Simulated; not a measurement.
**C3H9OTa (SMILES [CH3][Ta]([CH3])([CH3])=[O]): density, localisation and related maps**

The calculation's input:

```
crystal:
  periodic: [false, false, false]
  atoms:
    - {symbol: C, position_ang: [-1.693236, 0.921442, 0.217368]}
    - {symbol: C, position_ang: [1.716399, 0.519709, 1.244175]}
    - {symbol: C, position_ang: [0.352884, -1.593843, -1.308331]}
    - {symbol: O, position_ang: [0.792857, 1.474905, -1.569495]}
    - {symbol: Ta, position_ang: [0.300372, 0.348956, -0.373458]}
    - {symbol: H, position_ang: [-2.141733, 0.166526, 0.890051]}
    - {symbol: H, position_ang: [-1.669473, 1.885590, 0.757845]}
    - {symbol: H, position_ang: [-2.364163, 1.054948, -0.648400]}
    - {symbol: H, position_ang: [1.860587, 1.565112, 1.566333]}
    - {symbol: H, position_ang: [1.392785, -0.071546, 2.121259]}
    - {symbol: H, position_ang: [2.705631, 0.141526, 0.926847]}
    - {symbol: H, position_ang: [-0.434362, -1.667378, -2.081056]}
    - {symbol: H, position_ang: [0.178037, -2.397136, -0.568271]}
    - {symbol: H, position_ang: [1.315395, -1.790419, -1.810810]}
basis:
  gaussian: {orbitals: def2-SVPD}
output: {forces: true, orbitals: {seedname: orbitals}}
hamiltonian: {xc: {name: PBE0}}
```

Command:

```sh
dft run input.yaml --threads 2 --pin off --max-ram 6090MiB --events-out events.jsonl --progress --plain --runs-dir runs
```

Geometry: PBE0-D4/def2-SVP; core potentials replace the inner electrons of Ta.

Theory: isolated molecule in a Gaussian basis; Kohn-Sham density functional theory, functional PBE0.

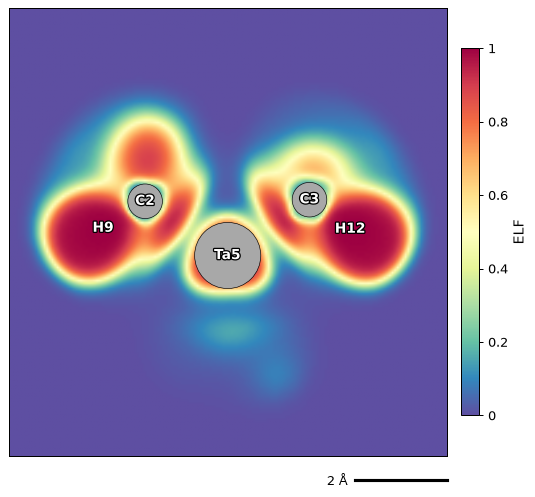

Figure 1. Electron localisation function on the plane of atoms Ta5, C3 and H12. Grey discs cover the atomic cores.

> What does the map show?

- The section cuts through C, Ta and H sites.
- C–Ta (2.16 Å): the ELF peaks at about 0.95 in the valence shell of C, 0.7 Å from its nucleus, and is about 0.50 at the midpoint.
- C–H (1.10 Å): the ELF climbs to about 1 towards the hydrogen, as it does in any bond to H: a covalent bond by its length.

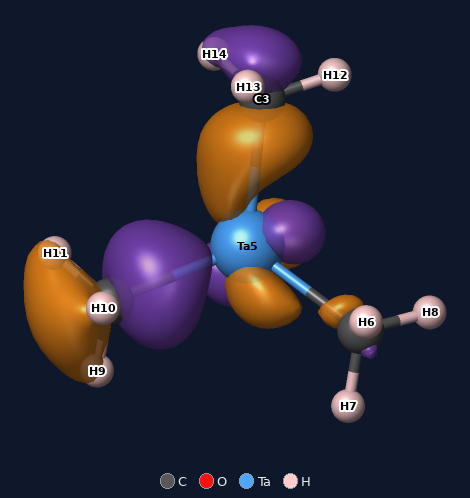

Figure 2. The HOMO at ±0.15 Å⁻³ᐟ² (orange and purple are the two phases), seen across its widest extent.

> Describe this orbital and give its energy.

By Hirshfeld shares it lies mainly on C2 (about 30 %), Ta5 (about 25 %), C3 (about 15 %) and O4 (about 10 %). It is one of a degenerate set, so its orientation is arbitrary. Its energy is −8.12 eV.

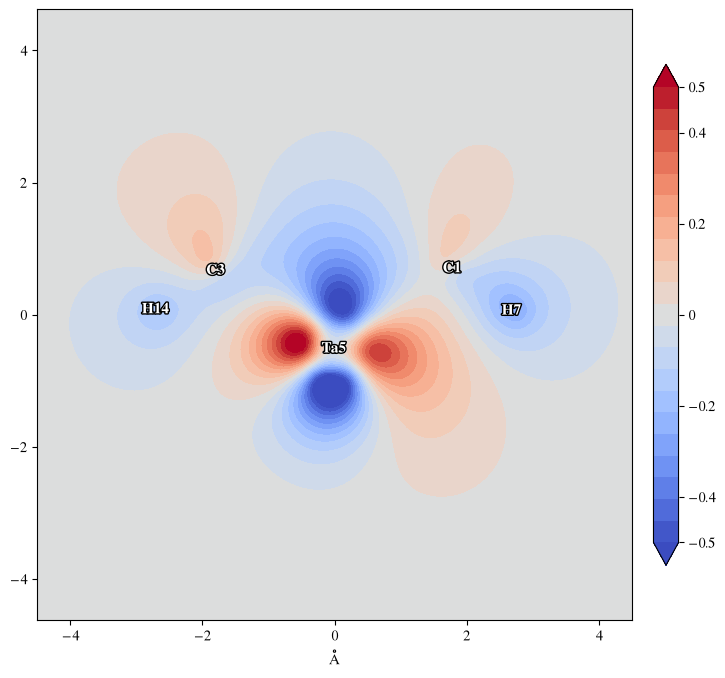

Figure 3. The LUMO on the plane of atoms Ta5, C1 and H7 (values in Å⁻³ᐟ²; the overall sign is arbitrary).

> What is the character of this orbital?

Its weight (Hirshfeld) is mainly on Ta5 (about 65 %). It is one of a degenerate set, so its orientation is arbitrary. Its energy is −1.34 eV.

The run behind this (14 atoms in its input) took 7.5 s of wall time on 2 threads of virtual AMD Turin (Zen 5). The host was shared, and the program was a development build.
